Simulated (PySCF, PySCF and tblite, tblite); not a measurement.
# 2-hydroxyethyl acetate (C₄H₈O₃): a path driven as rotation about a bond, and NMR exchange, part 2 of 2

PySCF and tblite. Atoms count from 0. The steps go on from the part before.

## 7. Shieldings, saddle of leg 1: PBE0/pcSseg-1

What the job is given:

```
{"job": {"kind": "nmr", "xc": "PBE0", "basis": "pcSseg-1", "pop": false}, "charge": 0, "multiplicity": 1}
C      2.171453     0.329923     0.339330
C      0.762463     0.733814     0.658862
O      0.345038     1.855645     0.636798
O     -0.040564    -0.301427     1.074184
C     -0.699896    -1.075870     0.081711
C     -1.509597    -0.196650    -0.884067
O     -2.403105     0.641640    -0.213749
H      2.174025    -0.407148    -0.461617
H      2.608866    -0.134582     1.221216
H      2.753688     1.198665     0.047950
H      0.022243    -1.683569    -0.480650
H     -1.365245    -1.728990     0.648790
H     -0.817029     0.389070    -1.509711
H     -2.107537    -0.839784    -1.533800
H     -1.894803     1.219260     0.374752
```

Output:

```text
coarse grid: 12568 points
cycle   1  E = -382.1565054939  dE =  1.054e+00  |g| = 1.057e+00  |ddm| = 3.282e+00
cycle   2  E = -381.7502897625  dE =  4.062e-01  |g| = 1.829e+00  |ddm| = 1.898e+00
cycle   3  E = -382.3479400491  dE = -5.977e-01  |g| = 2.704e-01  |ddm| = 1.341e+00
cycle   4  E = -382.3606875764  dE = -1.275e-02  |g| = 9.755e-02  |ddm| = 2.363e-01
cycle   5  E = -382.3621869702  dE = -1.499e-03  |g| = 2.340e-02  |ddm| = 6.470e-02
cycle   6  E = -382.3623026780  dE = -1.157e-04  |g| = 5.526e-03  |ddm| = 1.812e-02
cycle   7  E = -382.3623084728  dE = -5.795e-06  |g| = 1.440e-03  |ddm| = 4.165e-03
final grid: 121432 points
cycle   8  E = -382.4364958829  dE = -2.193e-05  |g| = 1.547e-02  |ddm| = 2.511e-02
cycle   9  E = -382.4364218173  dE =  7.407e-05  |g| = 2.548e-02  |ddm| = 2.334e-02
cycle  10  E = -382.4365382821  dE = -1.165e-04  |g| = 2.956e-03  |ddm| = 1.518e-02
cycle  11  E = -382.4365398456  dE = -1.563e-06  |g| = 4.486e-04  |ddm| = 1.901e-03
cycle  12  E = -382.4365398788  dE = -3.322e-08  |g| = 1.555e-04  |ddm| = 4.452e-04
cycle  13  E = -382.4365398838  dE = -4.991e-09  |g| = 2.604e-05  |ddm| = 1.273e-04
cycle  14  E = -382.4365398839  dE = -1.319e-10  |g| = 1.004e-05  |ddm| = 2.800e-05
converged SCF energy = -382.4365398839

GIAO shielding tensors (ppm)
atom      isotropic    diamagn.    paramagn.     s11        s22        s33       span
  0 C      164.326     250.547     -86.221    142.173    158.286    192.519     50.346
  1 C        1.156     250.766    -249.610   -107.601     41.696     69.372    176.973
  2 O     -211.616     402.213    -613.829   -536.967   -344.810    246.928    783.895
  3 O      166.217     403.942    -237.725     43.678    162.658    292.315    248.637
  4 C      111.214     246.528    -135.314     83.021    104.233    146.388     63.368
  5 C      121.290     248.671    -127.381     96.552    112.568    154.750     58.197
  6 O      308.267     389.418     -81.151    286.750    309.588    328.462     41.712
  7 H       29.350      30.722      -1.371     25.463     29.678     32.910      7.448
  8 H       29.484      28.150       1.334     25.805     28.045     34.601      8.796
  9 H       29.658      28.408       1.250     25.596     27.991     35.386      9.789
 10 H       27.724      31.832      -4.108     23.515     28.190     31.467      7.952
 11 H       27.284      29.784      -2.499     23.111     26.219     32.523      9.412
 12 H       27.733      32.239      -4.506     24.000     27.315     31.884      7.883
 13 H       28.050      29.324      -1.274     23.727     27.422     33.002      9.276
 14 H       28.969      33.625      -4.655     18.580     27.742     40.586     22.007
```

Run time: 19 s. Hardware: 1 thread of AMD EPYC 7B13, shared host; peak memory 0.82 GiB.

This run: HOMO -7.68 eV, LUMO -0.62 eV; dipole 4.07 D.

Orbitals, density, ELF and potential are computed afterwards from the orbital file.

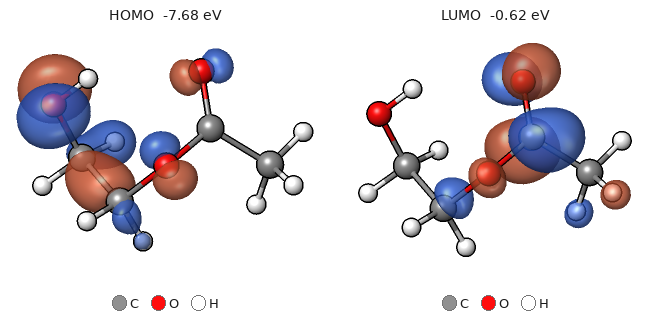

Frontier orbitals at PBE0/pcSseg-1; each surface holds 70 % of the orbital's density, blue and red mark the sign.

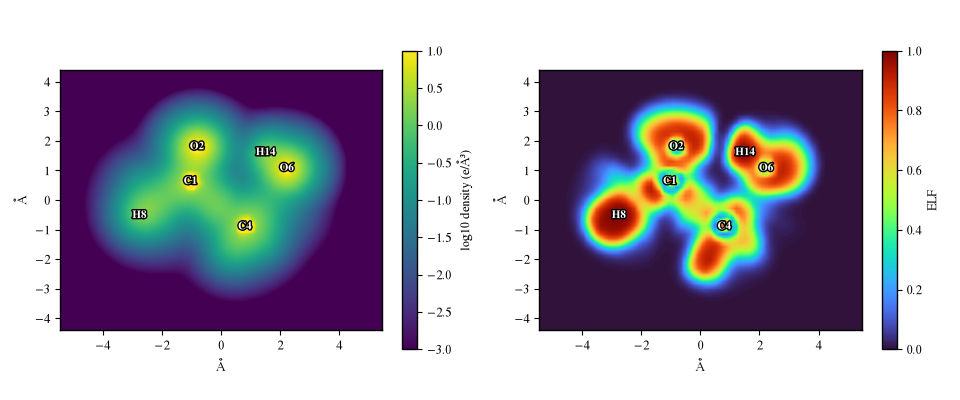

Density (left) and ELF (right) in a plane through or near 6 of the atoms.

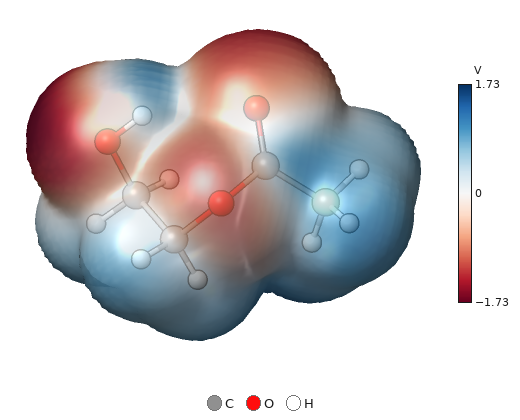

Electrostatic potential on the surface of density 0.002 e/bohr³; red is low, blue high. It runs from -1.73 V near O6 to 1.42 V near H7.

## 8. Shieldings, end: PBE0/pcSseg-1

What the job is given:

```
{"job": {"kind": "nmr", "xc": "PBE0", "basis": "pcSseg-1", "pop": false}, "charge": 0, "multiplicity": 1}
C      1.984503     0.245555     0.178568
C      0.939441     0.828961     1.101129
O      1.135994     1.792868     1.787120
O     -0.261857     0.228203     1.182324
C     -0.668805    -0.836830     0.337015
C     -1.375327    -0.281786    -0.907762
O     -2.573631     0.360821    -0.578753
H      1.632479     0.205595    -0.849483
H      2.251293    -0.759254     0.502220
H      2.865863     0.877920     0.233015
H      0.165812    -1.482631     0.056342
H     -1.387900    -1.411037     0.927854
H     -0.700395     0.408030    -1.437798
H     -1.637351    -1.103431    -1.577819
H     -2.392509     0.999776     0.122776
```

Output:

```text
coarse grid: 12568 points
cycle   1  E = -382.1572172668  dE =  1.079e+00  |g| = 1.065e+00  |ddm| = 3.274e+00
cycle   2  E = -381.6840821805  dE =  4.731e-01  |g| = 1.914e+00  |ddm| = 2.109e+00
cycle   3  E = -382.3492873358  dE = -6.652e-01  |g| = 3.121e-01  |ddm| = 1.565e+00
cycle   4  E = -382.3663296312  dE = -1.704e-02  |g| = 1.033e-01  |ddm| = 2.556e-01
cycle   5  E = -382.3679706764  dE = -1.641e-03  |g| = 2.729e-02  |ddm| = 6.751e-02
cycle   6  E = -382.3681273170  dE = -1.566e-04  |g| = 6.774e-03  |ddm| = 2.091e-02
cycle   7  E = -382.3681350489  dE = -7.732e-06  |g| = 2.239e-03  |ddm| = 4.879e-03
final grid: 121432 points
cycle   8  E = -382.4414157499  dE = -2.739e-05  |g| = 1.550e-02  |ddm| = 2.723e-02
cycle   9  E = -382.4413422481  dE =  7.350e-05  |g| = 2.543e-02  |ddm| = 2.358e-02
cycle  10  E = -382.4414576749  dE = -1.154e-04  |g| = 2.826e-03  |ddm| = 1.569e-02
cycle  11  E = -382.4414590992  dE = -1.424e-06  |g| = 5.045e-04  |ddm| = 1.865e-03
cycle  12  E = -382.4414591398  dE = -4.069e-08  |g| = 1.758e-04  |ddm| = 4.582e-04
cycle  13  E = -382.4414591463  dE = -6.417e-09  |g| = 3.185e-05  |ddm| = 1.409e-04
cycle  14  E = -382.4414591465  dE = -2.035e-10  |g| = 1.144e-05  |ddm| = 3.318e-05
converged SCF energy = -382.4414591465

GIAO shielding tensors (ppm)
atom      isotropic    diamagn.    paramagn.     s11        s22        s33       span
  0 C      165.843     253.393     -87.550    151.972    159.270    186.288     34.316
  1 C       14.712     246.804    -232.092    -85.686     60.701     69.121    154.807
  2 O     -153.471     398.220    -551.691   -470.257   -240.716    250.559    720.816
  3 O      131.303     401.373    -270.070    -79.013    225.247    247.675    326.688
  4 C      112.826     248.296    -135.470     91.076    104.872    142.530     51.453
  5 C      118.555     246.772    -128.217    101.452    109.284    144.929     43.477
  6 O      306.976     387.723     -80.748    282.618    308.757    329.552     46.933
  7 H       29.832      32.288      -2.455     25.435     30.563     33.498      8.063
  8 H       29.588      30.024      -0.436     25.641     28.961     34.161      8.520
  9 H       29.505      28.303       1.202     25.496     27.832     35.186      9.690
 10 H       27.617      32.908      -5.292     23.884     29.013     29.952      6.068
 11 H       27.363      29.962      -2.599     23.503     26.226     32.360      8.857
 12 H       27.629      31.576      -3.948     22.838     27.702     32.346      9.508
 13 H       27.937      29.364      -1.427     23.528     27.819     32.465      8.937
 14 H       30.011      32.850      -2.839     20.192     29.361     40.481     20.289
```

It took 15 s on 1 thread of AMD EPYC 7B13, shared host; peak memory 0.76 GiB.

This run: HOMO -8.00 eV, LUMO 0.17 eV; dipole 4.08 D.

## 9. The path in numbers

What the job is given:

```
{"job": {"smiles": "CC(=O)OCCO", "charge": 0, "mult": 1, "motion": "rotation", "what": "ester", "atoms": [1, 3], "drives": [{"terms": [["t", [0, 1, 3, 4], 0.5], ["t", [2, 1, 3, 4], 0.5]], "by": 180, "n": 12}], "study": "path", "level": {"kind": "nmr", "xc": "PBE0", "basis": "pcSseg-1"}, "fields": [80, 800, 900], "first": 4, "seed": 694, "kind": "path"}, "charge": 0, "multiplicity": 1}
C      2.391088     0.548203     0.585238
C      0.892888     0.424550     0.579545
O      0.128788     1.312598     0.865463
O      0.512773    -0.796378     0.202133
C     -0.886330    -1.097468     0.166888
C     -1.663742    -0.286960    -0.884369
O     -2.320836     0.822722    -0.348710
H      2.720822     0.805606    -0.419855
H      2.845333    -0.396388     0.867723
H      2.689277     1.341611     1.263882
H     -0.919635    -2.164028    -0.056678
H     -1.323255    -0.910516     1.153912
H     -0.967462     0.006163    -1.685991
H     -2.444531    -0.915617    -1.318703
H     -1.667800     1.349093     0.144937
```

Output:

```text
stationary points (kcal/mol above the start)
  n  kind          group   xTB      DFT    lowest mode
  0  minimum      C1       0.00     0.00      17.9
  1  saddle       C1      14.47    12.61    -111.5
  2  minimum      C1       8.50     9.64      64.7

GFN2-xTB energies: T/K, barrier G, reaction G (kcal/mol), k forward, k back (1/s)
 150.00    13.85     8.52   2.09e-08   5.45e+04
 200.00    13.94     8.57    0.00246   5.62e+06
 250.00    14.04     8.60       2.79   9.25e+07
 298.15    14.14     8.63        267    5.7e+08
 350.00    14.27     8.66   9.01e+03   2.32e+09
 400.00    14.39     8.69   1.14e+05   6.38e+09
 500.00    14.67     8.73   4.04e+06   2.65e+10

PBE0/pcSseg-1 + D3(BJ) energies: T/K, barrier G, reaction G (kcal/mol), k forward, k back (1/s)
 150.00    11.99     9.66   1.08e-05   1.27e+09
 200.00    12.08     9.70      0.266   1.06e+10
 250.00    12.18     9.74        118   3.86e+10
 298.15    12.28     9.77   6.18e+03   8.96e+10
 350.00    12.40     9.80   1.31e+05   1.72e+11
 400.00    12.53     9.83   1.19e+06   2.77e+11
 500.00    12.81     9.87   2.63e+07   5.41e+11
```

Barriers by level (kcal/mol; entropies in cal/(mol K)). Zero-point and thermal terms come from xTB in every row. ΔG‡ leaves symmetry out; the rate counts one path; effective ΔG‡, where given, is the barrier that would give that rate by Eyring's equation alone:

| level | ΔE‡ | with zero-point | ΔH‡ | ΔS‡ | ΔG‡ (298 K) | ΔE of reaction | k at 298 K (1/s) | effective ΔG‡ |
| --- | --- | --- | --- | --- | --- | --- | --- | --- |
| GFN2-xTB | 14.47 | 13.69 | 13.41 | -2.5 | 14.14 | 8.50 | 2.7e+02 | 14.14 |
| PBE0/pcSseg-1 + D3(BJ) | 12.60 | 11.83 | 11.55 | -2.5 | 12.28 | 9.64 | 6.2e+03 | 12.28 |

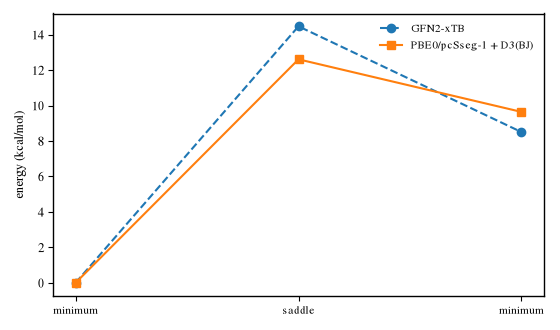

The xTB stationary points, at both levels.

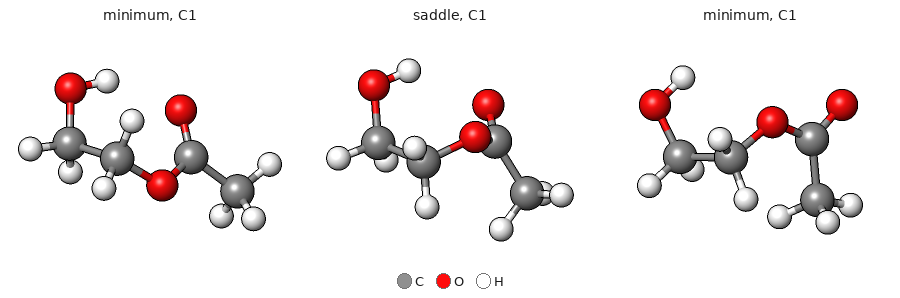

The stationary points in order.

Sites that the driver pairs across this motion, and where their lines would merge (no couplings; faster rotations or exchange between molecules can average them sooner):

| nucleus | sites: shielding (ppm) | proton frequency (MHz) | spread (Hz) | coalescence (K) | lines at 298 K |
| --- | --- | --- | --- | --- | --- |
| 17O | O2: -90.3; O2 (end): -153.5 | 900 | 7715 | not given | – |
| 17O | O3: 103.5; O3 (end): 131.3 | 900 | 3389 | not given | – |
| 17O | O6: 283.4; O6 (end): 307.0 | 900 | 2882 | not given | – |
| 1H | H14: 27.73; H14 (end): 30.01 | 900 | 2051 | not given | – |
| 13C | C1: 6.3; C1 (end): 14.7 | 900 | 1905 | not given | – |
| 13C | C4: 110.3; C4 (end): 112.8 | 900 | 569 | not given | – |
| 13C | C0: 163.5; C0 (end): 165.8 | 900 | 542 | not given | – |
| 13C | C5: 117.0; C5 (end): 118.6 | 900 | 343 | not given | – |

A dash: the driver gave no coalescence for this row (it judged the minor form too scarce).

Rows that set an atom against itself at the end compare its shielding in the two forms.

Lines of quadrupolar nuclei are broad, so their coalescence could hardly be seen.

## 10. What came out

The summary covers parts 1 to 2.

| quantity | value |
| --- | --- |
| barrier (PBE0/pcSseg-1 + D3(BJ)) | ΔE‡ 12.6, ΔG‡(298 K) 12.3 kcal/mol |
| barrier (GFN2-xTB) | ΔE‡ 14.5 kcal/mol |
| rate at 298 K | 6.2e+03 s⁻¹ |
| end of the path | 9.6 kcal/mol from the start |

In words: DFT puts the top 12.6 kcal/mol above the start (xTB: 14.5); the rate from the DFT barrier is 6.2e+03 s⁻¹ at 298 K. An error of 1.4 kcal/mol changes that rate tenfold.
